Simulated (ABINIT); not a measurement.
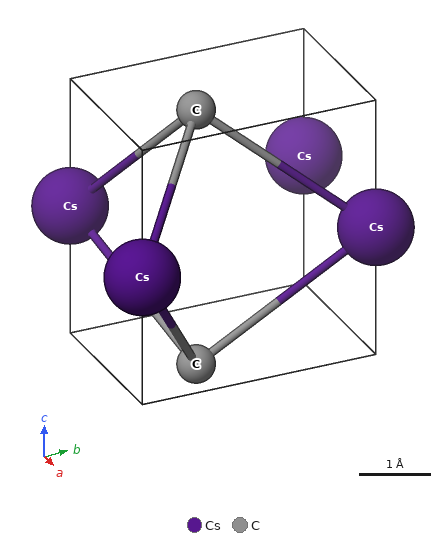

*The structure as given in the input (ball-and-stick view of the cell of the calculation, seen slightly off an axis). An atom can appear more than once, as a periodic image.*

Near neighbours in the periodic cell (some may lie outside the picture): Cs has 6 C at 3.20 Å; C has 6 Cs at 3.20 Å.

## Run report: CsC, phonon calculation

System: CsC (2 atoms in the cell).
Method: Kohn-Sham DFT of a periodic cell, RPBE, PseudoDojo NC SR PBE v0.4.1 standard (ABINIT 10.8.3).

The structure was built on a prototype by a generator; it need not be a known phase. The run did not end well. The geometry was changed: volume scaled by 1.04.

### The input
```
ndtset 2

pp_dirpath "./"
pseudos "Cs.upf, C.upf"

acell 8.5411943736 8.5412011239 6.9809344531
rprim
     1.0000000000     0.0000000000     0.0000000000
    -0.4999996048     0.8660256319     0.0000000000
     0.0000000000     0.0000000000     1.0000000000
ntypat 2
znucl 55 6
natom 2
typat 1 2
chkprim 0
chksymtnons 0
tolsym 1.0e-6
xred
            0.0            0.0            1/2
   0.6666700000   0.3333300000            0.0

ecut 31.0

ngkpt 6 6 6
nshiftk 1
shiftk 0.0 0.0 0.5

ixc 15

nband 15
occopt 3
tsmear 0.05 eV

nstep 50

prteig 0
prtebands 0
prtwf 0
prtden 0
prtpot 0

kptopt1 1
tolvrs1 1.0e-15
prtwf1 1
tolwfr1 1.0e-14
nbdbuf1 4
nline1 6

rfelfd2 3
rfphon2 1
rfatpol2 1 2
rfdir2 1 1 1
getwfk2 1
kptopt2 2
nqpt2 1
qpt2 0.0 0.0 0.0
tolvrs2 1.0e-8
```

Command:
```bash
abinit run.abi > log 2>&1
```

### What the program printed
```
.Version 10.8.3 of ABINIT
 DATASET    1 : space group Pm (#  6); Bravais mP (primitive monocl.)
================================================================================
 Values of the parameters that define the memory need for DATASET  1.
     intxc =       0    ionmov =       0      iscf =       7    lmnmax =       8
     lnmax =       8     mgfft =      45  mpssoang =       4    mqgrid =    3001
     natom =       2  nloc_mem =       1    nspden =       1   nspinor =       1
    nsppol =       1      nsym =       2    n1xccc =    2501    ntypat =       2
    occopt =       3   xclevel =       2
       mpw =        3665          nfft =       72900          nkpt =          60
================================================================================
================================================================================

 DATASET    2 : space group Pm (#  6); Bravais mP (primitive monocl.)
================================================================================
 Values of the parameters that define the memory need for DATASET  2 (RF).
     intxc =       0      iscf =       7    lmnmax =       8     lnmax =       8
     mgfft =      45  mpssoang =       4    mqgrid =    3001     natom =       2
  nloc_mem =       1    nspden =       1   nspinor =       1    nsppol =       1
      nsym =       2    n1xccc =    2501    ntypat =       2    occopt =       3
   xclevel =       2
      nfft =       72900          nkpt =         108
================================================================================
================================================================================

--------------------------------------------------------------------------------
------------- Echo of variables that govern the present computation ------------
--------------------------------------------------------------------------------
 -outvars: echo values of preprocessed input variables --------
            acell      8.5411943736E+00  8.5412011239E+00  6.9809344531E+00 Bohr
              amu      1.32905430E+02  1.20110000E+01
          chkprim           0
      chksymtnons           0
             ecut      3.10000000E+01 Hartree
           getwfk1          0
           getwfk2          1
              ixc          15
           jdtset        1    2
                       outvar_i_n : Printing only first  50 k-points.
           kptopt1          1
           kptopt2          2
         kptrlatt        6    0    0      0    6    0      0    0    6
          kptrlen      4.18856067E+01
            natom           2
            nband1         15
            nband2         15
           nbdbuf1          4
           nbdbuf2          2
           ndtset           2
            ngfft          45      45      36
             nkpt1         60
             nkpt2        108
            nline1          6
            nline2          4
             nqpt1          0
             nqpt2          1
            nstep          50
             nsym           2
           ntypat           2
                       prtocc : prtvol=0, do not print more k-points.
                       prtocc : prtvol=0, do not print more k-points.
           occopt           3
        optdriver1          0
        optdriver2          1
           prtden           0
        prtebands           0
           prteig           0
            prtwf1          1
            prtwf2          0
           rfelfd1          0
           rfelfd2          3
           rfphon1          0
           rfphon2          1
            rprim      1.0000000000E+00  0.0000000000E+00  0.0000000000E+00
                      -4.9999960480E-01  8.6602563190E-01  0.0000000000E+00
                       0.0000000000E+00  0.0000000000E+00  1.0000000000E+00
           shiftk      0.00000000E+00  0.00000000E+00  5.00000000E-01
          spgroup           6
           tolsym      1.00000000E-06
           tolvrs1     1.00000000E-15
           tolvrs2     1.00000000E-08
           tolwfr1     1.00000000E-14
           tolwfr2     0.00000000E+00
           tsmear      1.83746611E-03 Hartree
            typat      1  2
                       outvars : Printing only first  50 k-points.
           xangst      0.0000000000E+00  0.0000000000E+00  1.8470757104E+00
                       2.2599253058E+00  1.3047437633E+00  0.0000000000E+00
            xcart      0.0000000000E+00  0.0000000000E+00  3.4904672265E+00
                       4.2706398929E+00  2.4656083772E+00  0.0000000000E+00
             xred      0.0000000000E+00  0.0000000000E+00  5.0000000000E-01
                       6.6667000000E-01  3.3333000000E-01  0.0000000000E+00
            znucl       55.00000    6.00000

================================================================================

 chkinp: Checking input parameters for consistency, jdtset=   1.

 chkinp: Checking input parameters for consistency, jdtset=   2.

================================================================================
== DATASET  1 ==================================================================

--- !DatasetInfo
iteration_state: {dtset: 1, }
dimensions: {natom: 2, nkpt: 60, mband: 15, nsppol: 1, nspinor: 1, nspden: 1, mpw: 3665, }
cutoff_energies: {ecut:  31.0, pawecutdg:  -1.0, }
electrons: {nelect:   1.30000000E+01, charge:   0.00000000E+00, occopt:   3.00000000E+00, tsmear:   1.83746611E-03, }
meta: {optdriver: 0, ionmov: 0, optcell: 0, iscf: 7, paral_kgb: 0, }
...

 Exchange-correlation functional for the present dataset will be:
  GGA: RPBE functional - ixc=15
  Hammer, L. B. Hansen, and J. K. Norskov, PRB 59, 7413 (1999)

 Real(R)+Recip(G) space primitive vectors, cartesian coordinates (Bohr,Bohr^-1):
 R(1)=  8.5411944  0.0000000  0.0000000  G(1)=  0.1170796  0.0675959  0.0000000
 R(2)= -4.2705972  7.3968991  0.0000000  G(2)=  0.0000000  0.1351918  0.0000000
 R(3)=  0.0000000  0.0000000  6.9809345  G(3)=  0.0000000  0.0000000  0.1432473
 Unit cell volume ucvol=  4.4104394E+02 bohr^3
 Angles (23,13,12)=  9.00000000E+01  9.00000000E+01  1.19999974E+02 degrees

 getcut: wavevector=  0.0000  0.0000  0.0000  ngfft=  45  45  36
         ecut(hartree)=     31.000   => boxcut(ratio)=   2.05536

--- Pseudopotential description ------------------------------------------------
- pspini: atom type   1  psp file is ./Cs.upf
  55.00000   9.00000  171031                  znucl, zion, pspdat
12 -101130 3 -1 2414                          pspcod,pspxc,lmax,lloc,mmax
     nproj     2     2     2     2

- pspini: atom type   2  psp file is ./C.upf
   6.00000   4.00000  171031                  znucl, zion, pspdat
12 -101130 1 -1 1248                          pspcod,pspxc,lmax,lloc,mmax
     nproj     2     2     0     0

   3.52691332E+02                                ecore*ucvol(ha*bohr**3)
--------------------------------------------------------------------------------

================================================================================

--- !BeginCycle
iteration_state: {dtset: 1, }
solver: {iscf: 7, nstep: 50, nline: 6, wfoptalg: 0, }
tolerances: {tolwfr: 1.00E-14, tolvrs: 1.00E-15, }
...

     iter   Etot(hartree)      deltaE(h)  residm     vres2
 ETOT  1  -29.185385046933    -2.919E+01 1.624E-02 1.654E+02
 ETOT  2  -29.213956707762    -2.857E-02 1.906E-05 3.135E+01
 ETOT  3  -29.220033936547    -6.077E-03 2.063E-04 1.507E+00
 ETOT  4  -29.220180630696    -1.467E-04 6.378E-06 1.304E-01
 ETOT  5  -29.220184120822    -3.490E-06 3.206E-07 2.897E-02
 ETOT  6  -29.220185227205    -1.106E-06 1.782E-07 1.278E-03
 ETOT  7  -29.220185274100    -4.689E-08 1.017E-08 1.311E-04
 ETOT  8  -29.220185281492    -7.392E-09 5.209E-10 2.249E-05
 ETOT  9  -29.220185284745    -3.253E-09 9.336E-11 2.526E-06
 ETOT 10  -29.220185285304    -5.585E-10 8.396E-12 1.601E-07
 ETOT 11  -29.220185285317    -1.270E-11 6.193E-13 8.849E-09
 ETOT 12  -29.220185285317    -7.034E-13 5.119E-14 3.083E-10
 ETOT 13  -29.220185285317    -1.208E-13 9.882E-15 2.720E-11
 ETOT 14  -29.220185285317     3.624E-13 9.691E-15 1.893E-12
 ETOT 15  -29.220185285317    -1.208E-13 9.784E-15 2.927E-13
 ETOT 16  -29.220185285317    -1.776E-13 9.819E-15 7.483E-15
 ETOT 17  -29.220185285317     3.553E-14 9.827E-15 2.117E-16

 At SCF step   17  max residual=  9.83E-15 < tolwfr=  1.00E-14 AND vres2   =  2.12E-16 < tolvrs=  1.00E-15 =>converged.

 Cartesian components of stress tensor (hartree/bohr^3)
  sigma(1 1)= -1.45548787E-05  sigma(3 2)=  0.00000000E+00
  sigma(2 2)= -1.45513435E-05  sigma(3 1)=  0.00000000E+00
  sigma(3 3)= -2.70250847E-05  sigma(2 1)=  2.74179294E-09

--- !ResultsGS
iteration_state: {dtset: 1, }
comment   : Summary of ground state results
lattice_vectors:
- [  8.5411944,   0.0000000,   0.0000000, ]
- [ -4.2705972,   7.3968991,   0.0000000, ]
- [  0.0000000,   0.0000000,   6.9809345, ]
lattice_lengths: [   8.54119,    8.54120,    6.98093, ]
lattice_angles: [ 90.000,  90.000, 120.000, ] # degrees, (23, 13, 12)
lattice_volume:   4.4104394E+02
convergence: {deltae:  3.553E-14, res2:  2.117E-16, residm:  9.827E-15, diffor: null, }
etotal    :  -2.92201853E+01
entropy   :   0.00000000E+00
fermie    :   1.03346686E-01
cartesian_stress_tensor: # hartree/bohr^3
- [ -1.45548787E-05,   2.74179294E-09,   0.00000000E+00, ]
- [  2.74179294E-09,  -1.45513435E-05,   0.00000000E+00, ]
- [  0.00000000E+00,   0.00000000E+00,  -2.70250847E-05, ]
pressure_GPa:   5.5048E-01
xred      :
- [  0.0000E+00,   0.0000E+00,   5.0000E-01, Cs]
- [  6.6667E-01,   3.3333E-01,   0.0000E+00,  C]
cartesian_forces: # hartree/bohr
- [  2.26088637E-07,  -1.57543896E-07,  -0.00000000E+00, ]
- [ -2.26088637E-07,   1.57543896E-07,  -0.00000000E+00, ]
force_length_stats: {min:   2.75565148E-07, max:   2.75565148E-07, mean:   2.75565148E-07, }
...

 Integrated electronic density in atomic spheres:
 ------------------------------------------------
 Atom  Sphere_radius  Integrated_density
    1        2.00000          4.47018499
    2        2.00000          3.09336293
================================================================================

 ----iterations are completed or convergence reached----

 Mean square residual over all n,k,spin=   22.404E-16; max=  98.275E-16
 reduced coordinates (array xred) for    2 atoms
       0.000000000000      0.000000000000      0.500000000000
       0.666670000000      0.333330000000      0.000000000000
 rms dE/dt=  1.6627E-06; max dE/dt=  2.1884E-06; dE/dt below (all hartree)
    1      -0.000002075427      0.000002188381      0.000000000000
    2       0.000001786707     -0.000002073359      0.000000000000

 cartesian coordinates (angstrom) at end:
    1      0.00000000000000     0.00000000000000     1.84707571044098
    2      2.25992530575363     1.30474376332641     0.00000000000000

 cartesian forces (hartree/bohr) at end:
    1      0.00000022608864    -0.00000015754390    -0.00000000000000
    2     -0.00000022608864     0.00000015754390    -0.00000000000000
 frms,max,avg= 1.5909761E-07 2.2608864E-07   1.690E-08  1.983E-09  0.000E+00 h/b

 cartesian forces (eV/Angstrom) at end:
    1      0.00001162594517    -0.00000810123284    -0.00000000000000
    2     -0.00001162594517     0.00000810123284    -0.00000000000000
 frms,max,avg= 8.1811282E-06 1.1625945E-05   8.691E-07  1.020E-07  0.000E+00 e/A
 length scales=  8.541194373600  8.541201123900  6.980934453100 bohr
              =  4.519805413336  4.519808985441  3.694151420882 angstroms
 Fermi (or HOMO) energy (hartree) =   0.10335   Average Vxc (hartree)=  -0.28840
 Eigenvalues (hartree) for nkpt=  60  k points:
 kpt#   1, nband= 15, wtk=  0.00926, kpt=  0.0000  0.0000  0.0833 (reduced coord)
  -0.68173   -0.21142   -0.18812   -0.18812   -0.16646    0.10236    0.10236    0.13380
   0.24413    0.25737    0.35167    0.35168    0.43448    0.43448    0.47772
      occupation numbers for kpt#   1
   2.00000    2.00000    2.00000    2.00000    2.00000    1.26210    1.26186    0.00000
   0.00000    0.00000    0.00000    0.00000    0.00000    0.00000    0.00000
 prteigrs : prtvol=0 or 1, do not print more k-points.

--- !EnergyTerms
iteration_state     : {dtset: 1, }
comment             : Components of total free energy in Hartree
kinetic             :  8.69110063798362E+00
hartree             :  3.86121007184259E+00
xc                  : -8.85495259179843E+00
Ewald energy        : -2.13871889870499E+01
psp_core            :  7.99673907578220E-01
local_psp           : -1.56356876190914E+01
non_local_psp       :  3.30702112167680E+00
internal            : -2.92188234588585E+01
'-kT*entropy'       : -1.36182645879908E-03
total_energy        : -2.92201852853173E+01
total_energy_eV     : -7.95121747977900E+02
band_energy         : -2.64524180598639E+00
...

 Cartesian components of stress tensor (hartree/bohr^3)
  sigma(1 1)= -1.45548787E-05  sigma(3 2)=  0.00000000E+00
  sigma(2 2)= -1.45513435E-05  sigma(3 1)=  0.00000000E+00
  sigma(3 3)= -2.70250847E-05  sigma(2 1)=  2.74179294E-09

-Cartesian components of stress tensor (GPa)         [Pressure=  5.5048E-01 GPa]
- sigma(1 1)= -4.28219315E-01  sigma(3 2)=  0.00000000E+00
- sigma(2 2)= -4.28115305E-01  sigma(3 1)=  0.00000000E+00
- sigma(3 3)= -7.95105442E-01  sigma(2 1)=  8.06663334E-05

================================================================================
== DATASET  2 ==================================================================

--- !DatasetInfo
iteration_state: {dtset: 2, }
dimensions: {natom: 2, nkpt: 108, mband: 15, nsppol: 1, nspinor: 1, nspden: 1, mpw: 3665, }
cutoff_energies: {ecut:  31.0, pawecutdg:  -1.0, }
electrons: {nelect:   1.30000000E+01, charge:   0.00000000E+00, occopt:   3.00000000E+00, tsmear:   1.83746611E-03, }
meta: {optdriver: 1, rfelfd: 3, rfphon: 1, }
...

 mkfilename : getwfk/=0, take file _WFK from output of DATASET   1.

 Exchange-correlation functional for the present dataset will be:
  GGA: RPBE functional - ixc=15
  Hammer, L. B. Hansen, and J. K. Norskov, PRB 59, 7413 (1999)

 Real(R)+Recip(G) space primitive vectors, cartesian coordinates (Bohr,Bohr^-1):
 R(1)=  8.5411944  0.0000000  0.0000000  G(1)=  0.1170796  0.0675959  0.0000000
 R(2)= -4.2705972  7.3968991  0.0000000  G(2)=  0.0000000  0.1351918  0.0000000
 R(3)=  0.0000000  0.0000000  6.9809345  G(3)=  0.0000000  0.0000000  0.1432473
 Unit cell volume ucvol=  4.4104394E+02 bohr^3
 Angles (23,13,12)=  9.00000000E+01  9.00000000E+01  1.19999974E+02 degrees
 setup1 : take into account q-point for computing boxcut.

 getcut: wavevector=  0.0000  0.0000  0.0000  ngfft=  45  45  36
         ecut(hartree)=     31.000   => boxcut(ratio)=   2.05536
--------------------------------------------------------------------------------

 ==>  initialize data related to q vector <==

 The list of irreducible perturbations for this q vector is:
    1)    idir= 1    ipert=   1
    2)    idir= 2    ipert=   1
    3)    idir= 3    ipert=   1
    4)    idir= 1    ipert=   2
    5)    idir= 2    ipert=   2
    6)    idir= 3    ipert=   2
    7)    idir= 1    ipert=   4
    8)    idir= 2    ipert=   4
    9)    idir= 3    ipert=   4

================================================================================

--------------------------------------------------------------------------------
 Perturbation wavevector (in red.coord.)   0.000000  0.000000  0.000000
 Perturbation : displacement of atom   1   along direction   1
 Found     2 symmetries that leave the perturbation invariant.
 symkpt : the number of k-points, thanks to the symmetries,
 is reduced to    60 .

--------------------------------------------------------------------------------

--------------------------------------------------------------------------------

 dfpt_looppert : total number of electrons, from k and k+q
  fully or partially occupied states are    1.300000E+01 and    1.300000E+01.
 Initialisation of the first-order wave-functions :
  ireadwf=   0

--- !BeginCycle
iteration_state: {dtset: 2, }
solver: {iscf: 7, nstep: 50, nline: 4, wfoptalg: 0, }
tolerances: {tolvrs: 1.00E-08, }
...

     iter   2DEtotal(Ha)        deltaE(Ha) residm    vres2
-ETOT  1  0.81065553589565     -6.951E+02 1.401E+00 1.491E+02
 ETOT  2  0.40420425943535     -4.065E-01 9.830E-02 2.189E+01
 ETOT  3  0.39466841006083     -9.536E-03 2.329E-02 5.138E+00
 ETOT  4  0.39306086139436     -1.608E-03 4.336E-03 5.598E-01
 ETOT  5  0.39273581190298     -3.250E-04 1.148E-03 1.999E-01
 ETOT  6  0.39266815707106     -6.765E-05 2.969E-04 5.638E-03
 ETOT  7  0.39266744993427     -7.071E-07 7.708E-05 3.609E-04
 ETOT  8  0.39266738362028     -6.631E-08 2.413E-05 3.458E-05
 ETOT  9  0.39266737813966     -5.481E-09 5.939E-06 3.443E-06
 ETOT 10  0.39266737761056     -5.291E-10 2.001E-06 6.206E-08
 ETOT 11  0.39266737760033     -1.023E-11 5.167E-07 7.345E-09

 At SCF step   11       vres2   =  7.35E-09 < tolvrs=  1.00E-08 =>converged.
================================================================================

 ----iterations are completed or convergence reached----

 Mean square residual over all n,k,spin=   40.189E-10; max=  51.666E-08

 2DEtotal=    0.3926673776E+00 Ha. Also 2DEtotal=    0.106850236781E+02 eV
    (2DErelax=   -6.9556187635E+02 Ha. 2DEnonrelax=    6.9595454373E+02 Ha)
    (  non-var. 2DEtotal :    3.9265888215E-01 Ha)

--------------------------------------------------------------------------------
 Perturbation wavevector (in red.coord.)   0.000000  0.000000  0.000000
 Perturbation : displacement of atom   1   along direction   2
 Found     2 symmetries that leave the perturbation invariant.
 symkpt : the number of k-points, thanks to the symmetries,
 is reduced to    60 .

--------------------------------------------------------------------------------

--------------------------------------------------------------------------------

 dfpt_looppert : total number of electrons, from k and k+q
  fully or partially occupied states are    1.300000E+01 and    1.300000E+01.
 Initialisation of the first-order wave-functions :
  ireadwf=   0

--- !BeginCycle
iteration_state: {dtset: 2, }
solver: {iscf: 7, nstep: 50, nline: 4, wfoptalg: 0, }
tolerances: {tolvrs: 1.00E-08, }
...

     iter   2DEtotal(Ha)        deltaE(Ha) residm    vres2
-ETOT  1  0.81035104913774     -6.951E+02 1.328E+00 1.491E+02
 ETOT  2  0.40426688134953     -4.061E-01 1.014E-01 2.187E+01
```

### Outcome

| quantity | value |
| --- | --- |
| outcome | stopped at the time limit |
| space group (tolerance 0.01 Å) | P-6m2 (187) |
| electrons treated | 13 |
| free energy | −795.1217 eV |
| Fermi energy | 2.812 eV |
| pressure | 0.55 GPa |
| largest force (length of the vector) | under 0.001 eV/Å |
| hardware | 1 thread of Intel Xeon @ 2.50GHz (Skylake/Cascade Lake), 32 GiB of memory available, shared host |
| wall time | 6.7 min |
| peak memory | 0.23 GiB |

Some settings of this run were drawn to be unusual or wrong (rfelfd2 set to 3). The run was cut off by its time limit, so the output is incomplete. Points of doubt noted for this run: k mesh coarse for metal response.
